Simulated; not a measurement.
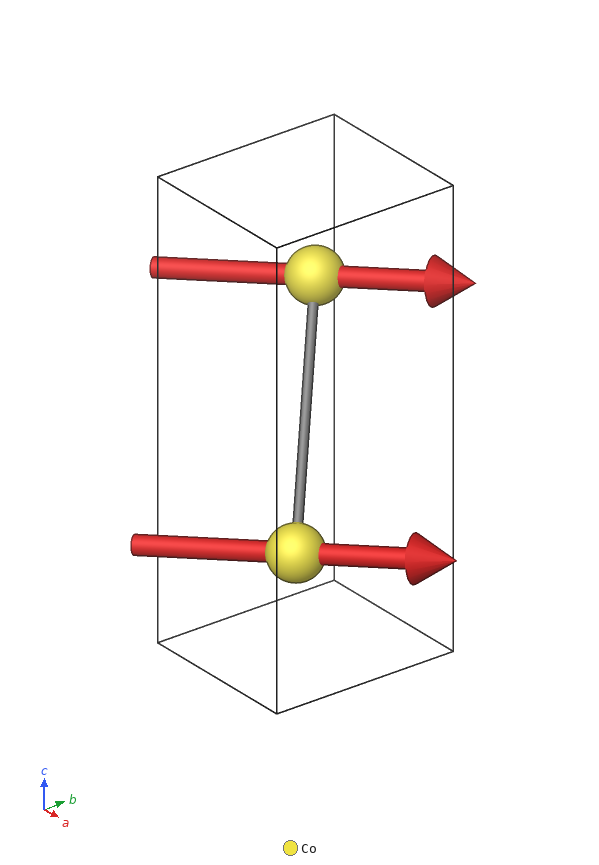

An orthographic ball-and-stick view of the structure, slightly off an axis. The edges of the simulation cell are marked. Arrows are the site magnetic moments above 0.25 μB; longer means larger, in their computed directions (spin part only); red points roughly along the largest moment (counted as +), blue roughly against it and purple across it.

This is the state reached for Co. Method used: DFT PBE, spin-orbit coupling, plane waves, PAW. It ran with 420 eV cutoff, k-points on a 16×16×8 grid, Gaussian smearing of 0.05 eV, spinor wavefunctions.

### Classify the order and state the moments.

Ferromagnetic (within this cell). Site moments: 2 Co +1.6 μB. The net spin moment of the whole cell is 3.2 μB.

The starting point was the standard structure of this element. Earlier steps of the study may have refined or changed the cell and positions. The program was used for an electronic-structure calculation on it.

At this level of theory the cell isn't at rest (stretched, at -5 GPa), so its distances can differ from those at equilibrium, the more so the softer the solid, and its magnetic state may change on relaxation.

Time and hardware: the PBE single point with spin-orbit coupling behind this (2 atoms in its input) took 2.2 min of wall time on 4 threads of Intel Xeon Platinum 8488C (Sapphire Rapids), with a peak memory of 1.8 GiB. The host was shared with other jobs. The program was a development build.
